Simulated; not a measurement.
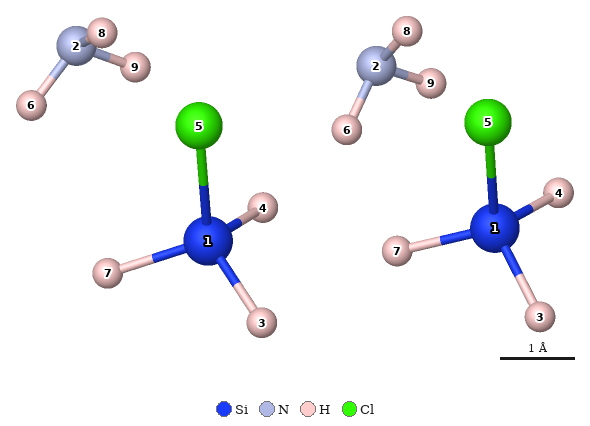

Two geometries of SiNH$_{6}$Cl, drawn at one scale. One is the start of a relaxation, the other its converged end. The picture is a ball-and-stick view, seen from a free direction.

Theory: RKS B3LYP/def2-SVP. (no spin polarisation; force threshold 0.03 eV/Å; at most 50 steps)

Question: Which one is relaxed?

Answer: The left one is the relaxed one. The run was meant to prepare an end point of a later path (reaction) calculation, from a guessed geometry; whether the relaxed structure still is that end point isn't judged here. After 10 accepted moves (11 points after the start) the energy has fallen by 0.139 eV. Largest force component: 0.81 eV/Å at the start, 0.029 eV/Å at the end. The line search rejected the trial step at point 3 of the run, counted from 0. The forces were under the threshold at step 6 (counted from 0), but the run went on from there. The atom that moves furthest after the best rigid fit is H6 (0.58 Å). By element the largest moves are H 0.58 Å, N 0.30 Å, Si 0.24 Å, Cl 0.10 Å. Near-neighbour distances that change, for instance: Si1–H7 1.445 → 1.485 Å. The run took 27 s on 2 threads of Intel(R) Xeon(R) Platinum 8259CL CPU @ 2.50GHz (Skylake/Cascade Lake) (shared host), peak memory 0.18 GiB.
